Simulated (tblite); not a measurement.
## C2H7Ge2N: geometry relaxation (part 1 of 4)

The run: geometry relaxation of C2H7Ge2N, SMILES C#[C][GeH2][NH][GeH3]. Method and program: GFN2-xTB geometry optimisation, gas phase (tblite 0.8.0).

It belongs to a series of runs on one base structure; here: H on Ge replaced by ethynyl.

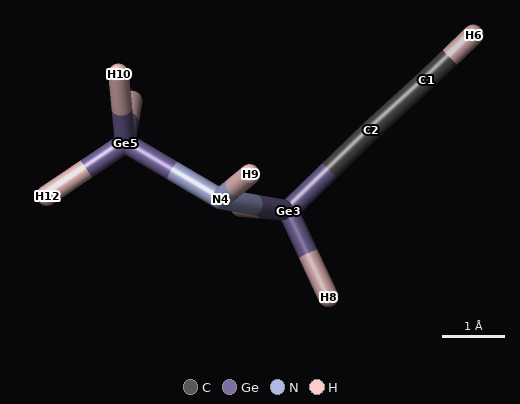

Fig. 1: The input geometry (stick view, seen at a tilt; atoms are numbered from 1 in the order of the input). Sticks mark near contacts. Bond lengths as drawn: C–C 1.23 Å, C–Ge 1.89 Å, C–H 1.06 Å, Ge–H 1.54 to 1.56 Å, Ge–N 1.83 to 1.86 Å and H–N 1.04 Å.

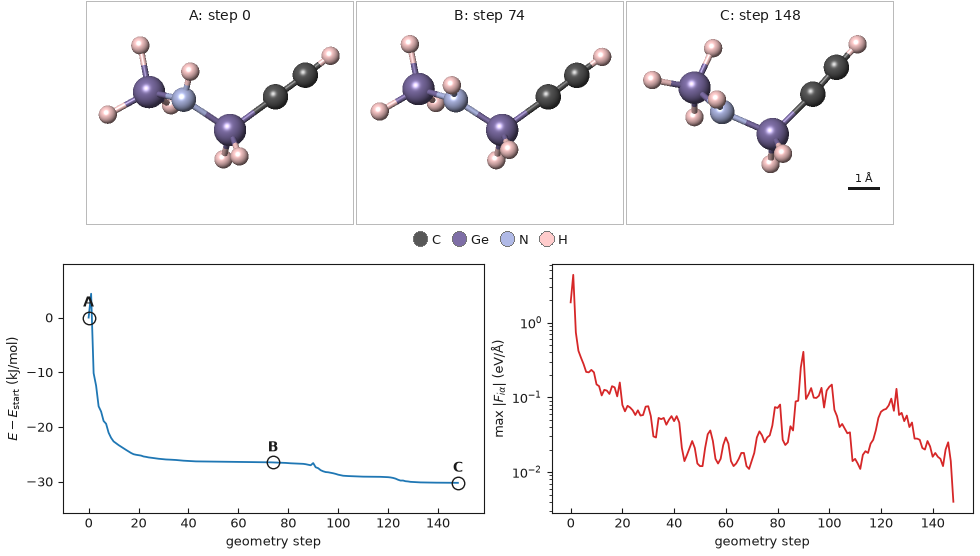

Fig. 2: Frames of the relaxation (ball-and-stick view, seen at a tilt) above the curves, on which the letters mark them (steps are counted from 0).

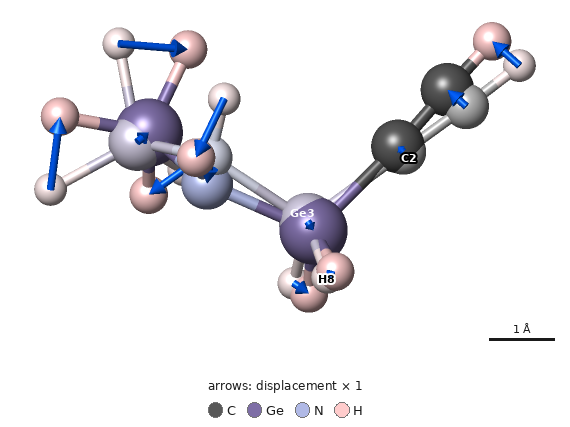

Fig. 3: Start (faint) and end (solid) with the displacements as blue arrows, at true length (ball-and-stick view, seen at a tilt). The two geometries are laid on each other by the best rigid fit. After 148 geometry steps the energy has fallen by 30.2 kJ/mol. Largest force component: 1.9 eV/Å at the start, 0.004 eV/Å at the end. The atom that moves furthest after the best rigid fit is H12 (1.18 Å). Largest moves by element: H 1.18 Å, N 0.44 Å, C 0.40 Å, Ge 0.25 Å. Distances before and after: Ge3–H8 1.559 → 1.502 Å, Ge5–H11 1.542 → 1.492 Å, Ge3–H7 1.545 → 1.497 Å, Ge3–N4 1.856 → 1.822 Å. Among the angles that change: Ge3–N4–Ge5 115.2° → 123.9°, N4–Ge5–H12 114.7° → 106.4°, N4–Ge5–H10 107.7° → 113.6°. (Atoms are counted from 1 in the order of the input.)

The input that produced these results follows, with the program's output.

## Input file
```
{"job": {"kind": "relax", "xc": "GFN2-xTB", "basis": "xTB"}, "charge": 0, "multiplicity": 1}
C      2.861500     1.337400     0.224400
C      2.020500     0.498700    -0.085800
Ge     0.758800    -0.837800    -0.520300
N     -0.673600    -0.856400     0.660500
Ge    -2.157500     0.059800     0.102100
H      3.566600     2.083300     0.503000
H      0.306000    -0.616400    -1.981000
H      1.445000    -2.235700    -0.440500
H     -0.414800    -0.557500     1.623500
H     -2.569100     1.039500     1.246800
H     -1.764700     0.915500    -1.119300
H     -3.377500    -0.831100    -0.239500
```

The first line tells a small driver script what to run in tblite; the rest is the geometry in Å.

Run as:
```bash
OMP_NUM_THREADS=1 python <driver script> task.json out
```

## The program's output
```
step      E/eV     max force
  0    -395.32435    2.684
  1    -395.27920    6.292
  2    -395.42969    0.787
  3    -395.45361    0.465
  4    -395.49247    0.396
  5    -395.50247    0.361
  6    -395.52032    0.295
  7    -395.52559    0.265
  8    -395.54247    0.371
  9    -395.55226    0.293
 10    -395.55903    0.172
 11    -395.56250    0.159
 12    -395.56600    0.170
 13    -395.56909    0.170
 14    -395.57220    0.159
 15    -395.57514    0.145
 16    -395.57804    0.156
 17    -395.58097    0.175
 18    -395.58329    0.125
 19    -395.58436    0.191
 20    -395.58508    0.082
 21    -395.58590    0.074
 22    -395.58758    0.085
 23    -395.58833    0.074
 24    -395.58933    0.069
 25    -395.58990    0.061
 26    -395.59058    0.069
 27    -395.59127    0.061
 28    -395.59189    0.060
 29    -395.59237    0.077
 30    -395.59282    0.077
 31    -395.59326    0.062
 32    -395.59355    0.035
 33    -395.59370    0.041
 34    -395.59390    0.061
 35    -395.59425    0.076
 36    -395.59474    0.087
 37    -395.59522    0.062
 38    -395.59555    0.052
 39    -395.59575    0.058
 40    -395.59598    0.068
 41    -395.59635    0.083
 42    -395.59671    0.063
 43    -395.59688    0.027
 44    -395.59693    0.017
 45    -395.59697    0.021
 46    -395.59703    0.025
 47    -395.59711    0.033
 48    -395.59719    0.029
 49    -395.59724    0.013
 50    -395.59726    0.012
 51    -395.59728    0.014
 52    -395.59732    0.028
 53    -395.59738    0.043
 54    -395.59749    0.047
 55    -395.59758    0.033
 56    -395.59764    0.018
 57    -395.59767    0.017
 58    -395.59771    0.022
 59    -395.59779    0.035
 60    -395.59791    0.039
 61    -395.59802    0.027
 62    -395.59808    0.017
 63    -395.59811    0.015
 64    -395.59814    0.016
 65    -395.59818    0.021
 66    -395.59824    0.020
 67    -395.59829    0.018
 68    -395.59831    0.016
 69    -395.59833    0.015
 70    -395.59836    0.016
 71    -395.59842    0.025
 72    -395.59853    0.035
 73    -395.59871    0.040
 74    -395.59887    0.032
 75    -395.59899    0.028
 76    -395.59909    0.032
 77    -395.59924    0.037
 78    -395.59947    0.044
 79    -395.59981    0.077
 80    -395.60021    0.076
 81    -395.60051    0.086
 82    -395.60072    0.038
 83    -395.60091    0.027
 84    -395.60106    0.026
 85    -395.60125    0.045
 86    -395.60156    0.045
 87    -395.60224    0.109
 88    -395.60317    0.122
 89    -395.60426    0.282
 90    -395.60010    0.511
 91    -395.60802    0.125
 92    -395.60981    0.133
 93    -395.61359    0.153
 94    -395.61569    0.115
 95    -395.61712    0.119
 96    -395.61753    0.119
 97    -395.61845    0.179
 98    -395.61939    0.075
 99    -395.62059    0.172
100    -395.62209    0.193
101    -395.62311    0.209
102    -395.62407    0.079
103    -395.62448    0.070
104    -395.62469    0.045
105    -395.62490    0.057
106    -395.62519    0.044
107    -395.62544    0.043
108    -395.62562    0.042
109    -395.62575    0.021
110    -395.62582    0.020
111    -395.62585    0.014
112    -395.62587    0.012
113    -395.62591    0.017
114    -395.62595    0.020
115    -395.62600    0.022
116    -395.62607    0.026
117    -395.62618    0.031
118    -395.62633    0.037
119    -395.62652    0.056
120    -395.62682    0.073
121    -395.62733    0.084
122    -395.62823    0.079
123    -395.62958    0.096
124    -395.63166    0.105
125    -395.63324    0.075
126    -395.63316    0.180
127    -395.63447    0.079
128    -395.63491    0.069
129    -395.63567    0.054
130    -395.63598    0.061
131    -395.63630    0.042
132    -395.63661    0.066
133    -395.63673    0.031
134    -395.63684    0.034
135    -395.63693    0.032
136    -395.63699    0.024
137    -395.63705    0.020
138    -395.63713    0.030
139    -395.63721    0.025
140    -395.63727    0.020
141    -395.63732    0.020
142    -395.63737    0.017
143    -395.63741    0.016
144    -395.63744    0.016
145    -395.63748    0.025
146    -395.63751    0.031
147    -395.63753    0.018
148    -395.63754    0.006
```

## Trajectory as extended XYZ (Å, eV, eV/Å), 66 of the 149 frames kept, from step=0 to step=148
```
12
Properties=species:S:1:pos:R:3:forces:R:3 step=0 energy=-395.32435
C     2.8615    1.3374    0.2244   -1.4710  -1.3550  -0.4580
C     2.0205    0.4987   -0.0858    1.8700   1.7910   0.7070
Ge    0.7588   -0.8378   -0.5203   -0.0250  -0.8550  -0.3240
N    -0.6736   -0.8564    0.6605    0.3210   0.4810   0.5760
Ge   -2.1575    0.0598    0.1021   -0.5010   0.7410   0.0930
H     3.5666    2.0833    0.5030   -0.2400  -0.2770  -0.1350
H     0.3060   -0.6164   -1.9810    0.0180  -0.0570   0.5470
H     1.4450   -2.2357   -0.4405   -0.2390   0.5450   0.0440
H    -0.4148   -0.5575    1.6235   -0.1430  -0.4700  -0.9980
H    -2.5691    1.0395    1.2468    0.1150  -0.4600  -0.4690
H    -1.7647    0.9155   -1.1193   -0.2880  -0.2830   0.2960
H    -3.3775   -0.8311   -0.2395    0.5840   0.1990   0.1200
12
Properties=species:S:1:pos:R:3:forces:R:3 step=2 energy=-395.42969
C     2.8573    1.3363    0.2250   -0.2130  -0.1290  -0.0120
C     2.0346    0.5104   -0.0802    0.0420  -0.0940   0.0120
Ge    0.7600   -0.8549   -0.5263    0.1290  -0.1510   0.0530
N    -0.6675   -0.8456    0.6692   -0.1520   0.2220  -0.7400
Ge   -2.1684    0.0767    0.1046   -0.0890   0.3390   0.1020
H     3.5581    2.0738    0.4987    0.0110   0.0010  -0.0270
H     0.3063   -0.6178   -1.9681   -0.0280  -0.0550   0.3960
H     1.4395   -2.2232   -0.4394   -0.1220   0.2750   0.0560
H    -0.4170   -0.5676    1.6035    0.1680  -0.1100   0.1320
H    -2.5666    1.0288    1.2358    0.0280  -0.2650  -0.2690
H    -1.7717    0.9088   -1.1123   -0.2540  -0.1840   0.1940
H    -3.3634   -0.8263   -0.2366    0.4780   0.1510   0.1030
12
Properties=species:S:1:pos:R:3:forces:R:3 step=5 energy=-395.50247
C     2.8454    1.3332    0.2279   -0.0880  -0.0650   0.0010
C     2.0357    0.4960   -0.0799    0.0930  -0.0310   0.0360
Ge    0.7697   -0.8657   -0.5224   -0.0610   0.2170   0.0890
N    -0.6726   -0.8128    0.6270    0.0900   0.2240   0.0230
Ge   -2.1751    0.1066    0.1095    0.1870  -0.1260  -0.0780
H     3.5538    2.0687    0.4937   -0.0520  -0.0290  -0.0300
H     0.3026   -0.6236   -1.9283   -0.0790  -0.0170   0.0390
H     1.4297   -2.2006   -0.4318    0.0740  -0.1630   0.1100
H    -0.4083   -0.5907    1.5849   -0.0320  -0.2280  -0.2780
H    -2.5663    1.0071    1.2153   -0.1200   0.1640   0.2220
H    -1.7991    0.8933   -1.0962   -0.1350   0.1270  -0.1620
H    -3.3143   -0.8123   -0.2259    0.1220  -0.0720   0.0290
12
Properties=species:S:1:pos:R:3:forces:R:3 step=7 energy=-395.52559
C     2.8371    1.3303    0.2306    0.1230   0.1170   0.0560
C     2.0410    0.4844   -0.0779    0.0190  -0.0520   0.0130
Ge    0.7704   -0.8553   -0.5143    0.0990  -0.1730  -0.1050
N    -0.6679   -0.7834    0.6042    0.1180   0.0090  -0.0180
Ge   -2.1641    0.1119    0.1070   -0.0790   0.2160   0.0620
H     3.5478    2.0645    0.4893   -0.0280   0.0070  -0.0080
H     0.2939   -0.6272   -1.9097   -0.0810   0.0110  -0.0940
H     1.4311   -2.2036   -0.4190   -0.0130  -0.0060   0.1050
H    -0.4055   -0.6176    1.5630   -0.0030  -0.1430   0.1250
H    -2.5759    1.0110    1.2243   -0.0370   0.0390   0.0580
H    -1.8219    0.8985   -1.1043   -0.0880   0.1640  -0.1890
H    -3.2848   -0.8143   -0.2193   -0.0310  -0.1890  -0.0050
12
Properties=species:S:1:pos:R:3:forces:R:3 step=9 energy=-395.55226
C     2.8324    1.3318    0.2382   -0.0080  -0.0770  -0.0360
C     2.0573    0.4669   -0.0714    0.0820   0.0330  -0.0190
Ge    0.7848   -0.8615   -0.5181    0.1240  -0.1540  -0.2160
N    -0.6470   -0.7389    0.5733   -0.0900   0.0360   0.1360
Ge   -2.1585    0.1460    0.1085   -0.1600   0.1110  -0.0970
H     3.5396    2.0643    0.4837    0.1290   0.1950   0.0810
H     0.2711   -0.6310   -1.8972    0.0090  -0.0120  -0.1400
H     1.4322   -2.2109   -0.3864   -0.0170  -0.0280   0.0600
H    -0.4028   -0.6763    1.5473   -0.0480  -0.0960   0.1730
H    -2.5947    1.0231    1.2463    0.0310  -0.0260  -0.0670
H    -1.8665    0.9279   -1.1399   -0.0850   0.0430   0.0840
H    -3.2467   -0.8420   -0.2102    0.0340  -0.0250   0.0410
12
Properties=species:S:1:pos:R:3:forces:R:3 step=11 energy=-395.56250
C     2.8353    1.3325    0.2405    0.0690  -0.0060  -0.0250
C     2.0673    0.4610   -0.0706    0.0730   0.0130  -0.0640
Ge    0.7950   -0.8716   -0.5304   -0.0720   0.0590   0.0080
N    -0.6413   -0.7209    0.5706   -0.0490   0.0760   0.0140
Ge   -2.1640    0.1637    0.1049   -0.0040  -0.0870  -0.0420
H     3.5412    2.0731    0.4856    0.0030   0.0660   0.0500
H     0.2627   -0.6330   -1.9035    0.0600  -0.0390  -0.1050
H     1.4325   -2.2176   -0.3701    0.0030  -0.0820   0.0270
H    -0.4058   -0.7043    1.5511   -0.0840  -0.0550   0.0390
H    -2.6008    1.0282    1.2526    0.0210  -0.0180  -0.0880
H    -1.8876    0.9443   -1.1516   -0.0730   0.0120   0.1410
H    -3.2333   -0.8561   -0.2051    0.0520   0.0610   0.0450
12
Properties=species:S:1:pos:R:3:forces:R:3 step=14 energy=-395.57220
C     2.8487    1.3331    0.2383    0.0450   0.0140  -0.0190
C     2.0851    0.4590   -0.0807    0.0260  -0.0040  -0.0690
Ge    0.7943   -0.8722   -0.5372    0.0150   0.0590   0.0940
N    -0.6417   -0.6990    0.5714    0.1190   0.0130  -0.0040
Ge   -2.1688    0.1656    0.1002    0.0690  -0.0420   0.1050
H     3.5416    2.0876    0.4944   -0.0700  -0.0570   0.0050
H     0.2673   -0.6409   -1.9230    0.0880  -0.0550   0.0280
H     1.4305   -2.2305   -0.3553   -0.0730   0.0680  -0.0080
H    -0.4219   -0.7312    1.5584   -0.0980  -0.0200  -0.1230
H    -2.6018    1.0285    1.2425   -0.0230   0.0230  -0.0100
H    -1.9126    0.9585   -1.1395   -0.0160   0.0480   0.0050
H    -3.2194   -0.8592   -0.1955   -0.0810  -0.0460  -0.0050
12
Properties=species:S:1:pos:R:3:forces:R:3 step=16 energy=-395.57804
C     2.8583    1.3324    0.2353   -0.0380  -0.0420  -0.0360
C     2.1024    0.4548   -0.0926    0.0050   0.0070  -0.0470
Ge    0.7972   -0.8674   -0.5345    0.1410  -0.0320  -0.0590
N    -0.6318   -0.6745    0.5638    0.0670  -0.0100   0.0240
Ge   -2.1658    0.1673    0.1040   -0.0420   0.0190   0.0010
H     3.5360    2.0938    0.5004    0.0160   0.0030   0.0170
H     0.2753   -0.6520   -1.9294    0.1000  -0.0450   0.0920
H     1.4229   -2.2341   -0.3414   -0.0890   0.1170  -0.0100
H    -0.4400   -0.7600    1.5510   -0.0480  -0.0170  -0.0420
H    -2.6070    1.0312    1.2369   -0.0340   0.0420   0.0660
H    -1.9386    0.9740   -1.1326    0.0200   0.0160  -0.0010
H    -3.2078   -0.8663   -0.1870   -0.0980  -0.0580  -0.0070
12
Properties=species:S:1:pos:R:3:forces:R:3 step=18 energy=-395.58329
C     2.8671    1.3306    0.2306   -0.0370  -0.0140  -0.0210
C     2.1213    0.4494   -0.1087    0.0130   0.0260  -0.0240
Ge    0.8102   -0.8645   -0.5356    0.0720  -0.0270  -0.0790
N    -0.6160   -0.6466    0.5546   -0.0410   0.0210   0.0330
Ge   -2.1656    0.1717    0.1080   -0.1030   0.0090  -0.0700
H     3.5300    2.0996    0.5073    0.0550   0.0190   0.0130
H     0.2903   -0.6671   -1.9289    0.0810  -0.0170   0.0400
H     1.4089   -2.2304   -0.3257   -0.0200   0.0140   0.0090
H    -0.4621   -0.7948    1.5399    0.0090  -0.0170  -0.0140
H    -2.6159    1.0376    1.2371   -0.0230   0.0150   0.0850
H    -1.9665    0.9927   -1.1268    0.0440  -0.0310   0.0180
H    -3.2005   -0.8789   -0.1779   -0.0510   0.0020   0.0110
12
Properties=species:S:1:pos:R:3:forces:R:3 step=20 energy=-395.58508
C     2.8714    1.3307    0.2272    0.0080   0.0460   0.0060
C     2.1297    0.4489   -0.1187    0.0180   0.0250  -0.0110
Ge    0.8189   -0.8640   -0.5391   -0.0500   0.0200   0.0410
N    -0.6110   -0.6348    0.5518   -0.0470   0.0300   0.0160
Ge   -2.1709    0.1723    0.1075   -0.0580   0.0080   0.0080
H     3.5299    2.1026    0.5116    0.0280  -0.0190  -0.0090
H     0.3035   -0.6752   -1.9285    0.0450   0.0030  -0.0440
H     1.4010   -2.2279   -0.3195    0.0320  -0.0650   0.0240
H    -0.4726   -0.8092    1.5366    0.0230  -0.0060  -0.0790
H    -2.6205    1.0411    1.2409   -0.0090  -0.0310   0.0390
H    -1.9744    0.9993   -1.1221    0.0420  -0.0350  -0.0040
H    -3.2038   -0.8843   -0.1738   -0.0330   0.0250   0.0120
12
Properties=species:S:1:pos:R:3:forces:R:3 step=23 energy=-395.58833
C     2.8711    1.3365    0.2251    0.0070   0.0090   0.0030
C     2.1280    0.4568   -0.1238   -0.0060   0.0000   0.0220
Ge    0.8160   -0.8617   -0.5356   -0.0170  -0.0070   0.0350
N    -0.6223   -0.6385    0.5508    0.0170   0.0050  -0.0010
Ge   -2.1844    0.1680    0.1084    0.0320   0.0310   0.0590
H     3.5387    2.0996    0.5117    0.0170  -0.0050  -0.0170
H     0.3213   -0.6756   -1.9330    0.0100   0.0030  -0.0430
H     1.4022   -2.2311   -0.3225    0.0040   0.0140   0.0350
H    -0.4686   -0.8004    1.5356   -0.0080  -0.0120  -0.0730
H    -2.6209    1.0362    1.2500   -0.0150  -0.0390  -0.0030
H    -1.9546    0.9878   -1.1182   -0.0110  -0.0080  -0.0230
H    -3.2253   -0.8783   -0.1745   -0.0300   0.0100   0.0070
```

Timing: the GFN2-xTB geometry optimisation behind this (12 atoms in its input) took 1.3 s (wall time) on one thread of Arm Neoverse N1, with a peak memory of 0.18 GiB. The host was shared, so the time is rough.
